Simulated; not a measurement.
**Atomic calculation, with input and output: F (charge +3.8)**

- system: F with charge +3.8 in the configuration [He] 2s2 2p1.2 (2p: 1.2 up, 0 down).
- method: scalar-relativistic Kohn-Sham, SCAN, spin-polarised, spherical densities, finite nucleus (the in-house radial solver)

## The input
```
Z 9
configuration [He] 2s2 2p1.2 2p0
relativity scalar-relativistic
functional scan,scan
spin polarised
nucleus finite rms 2.8976 fm
c 137.035999084
```

Energies in input and log are in hartree, lengths in bohr (the nuclear radius in fm).

Hardware: 1 CPU thread, shared host.

## Log
```
1s      1   1.0000         -28.54918130
2s      1   1.0000          -4.22773440
2p      1   1.2000          -3.52454671
1s      2   1.0000         -28.47280211
2s      2   1.0000          -4.03202939
2p      2   0.0000          -3.31773404
Etot -93.02165854374056
Ekin 93.06417384379914
Encl -204.48240977705694
Eh 26.244237597467663
Exc -7.847660207950408
err 9.766074147327935e-07
it 52
```

## Orbitals

```tsv
orbital	occupation	energy (eV)	⟨r⟩ (bohr)	outer maximum (bohr)
1s up	1	−776.863	0.1758	0.114
1s down	1	−774.784	0.1751	0.114
2s up	1	−115.043	0.8395	0.699
2s down	1	−109.717	0.8545	0.708
2p up	1.2	−95.908	0.7787	0.603
```

## Slater integrals of the outer shells (hartree)

```tsv
integral	value
F0(2p,2p)	1.1713
F2(2p,2p)	0.5521
F0(2p,2s)	1.1146
G1(2p,2s)	0.6690
F0(2p,1s)	1.6171
G1(2p,1s)	0.2273
F0(2s,2s)	1.0770
F0(2s,1s)	1.5105
G0(2s,1s)	0.1302
F0(1s,1s)	5.3591
```

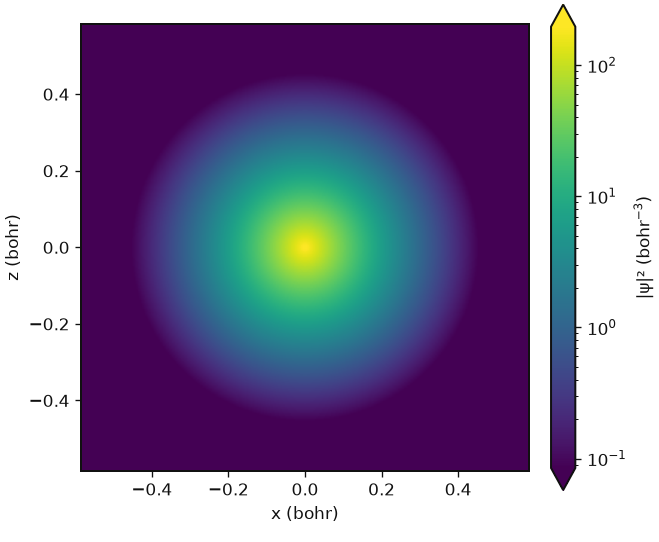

The 1s orbital of down spin. In the xz plane through the nucleus, the colour gives |ψ|² on a logarithmic scale. The radial function comes from the spherical calculation and is multiplied by a real spherical harmonic; the overall sign is chosen so that the largest lobe of P(r) is positive; at the scalar-relativistic level it is the large component. It has no angular node and no radial node. The maximum of P² lies at 0.114 bohr, ⟨r⟩ = 0.175 bohr, 90 % of the charge lies within 0.313 bohr, and the eigenvalue is −774.8 eV, with 1 electron in the shell for this spin.

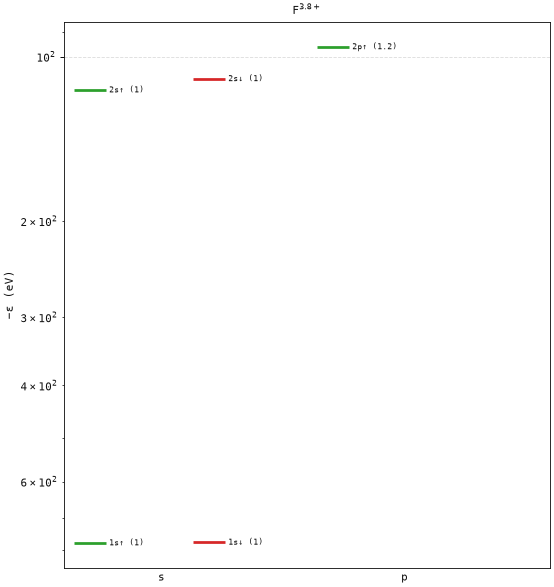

All occupied levels, on a logarithmic scale of binding energy, are drawn (occupations in brackets, up spins at the left of each column and down spins at the right). The highest occupied level is 2p up at −95.9 eV. From the top down the occupied levels run 2p up (−95.9 eV), 2s down (−109.7 eV), 2s up (−115.0 eV), 1s down (−774.8 eV), 1s up (−776.9 eV). The largest exchange splitting (down less up) among the shells drawn in both spins is that of 2s, 5.33 eV.

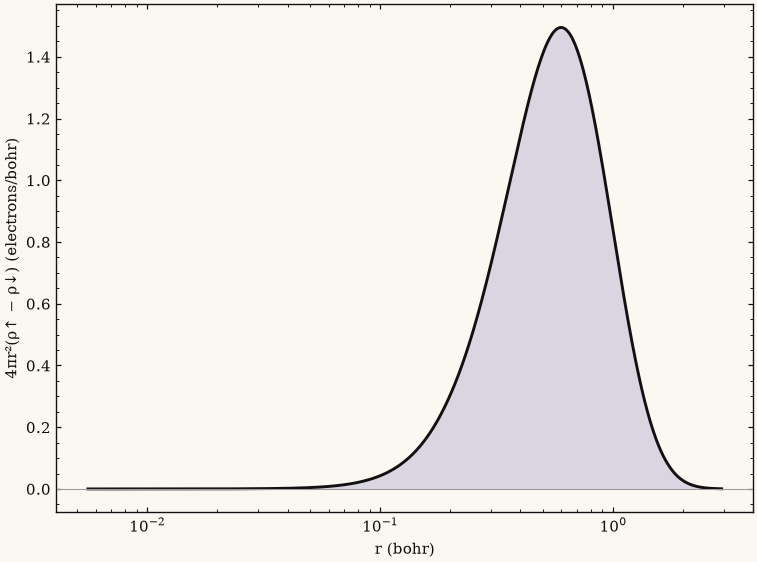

The radial spin density. The curve integrates to 1.2 unpaired electrons, held by 2p (+1.2). Its largest value, 1.49 electrons/bohr, lies near r = 0.60 bohr. Regions of the opposite sign are negligible.

## Key numbers

```tsv
quantity	value
outcome	converged
total energy	−93.021659 hartree
kinetic energy	93.064174 hartree
electron–nucleus energy	−204.482410 hartree
Hartree energy	26.244238 hartree
exchange–correlation energy	−7.847660 hartree
radius at density 0.001 e/bohr³	2.10 bohr
SCF iterations	52
```

Cost: the run behind this took 0.49 s of wall time on one thread (processor not recorded).
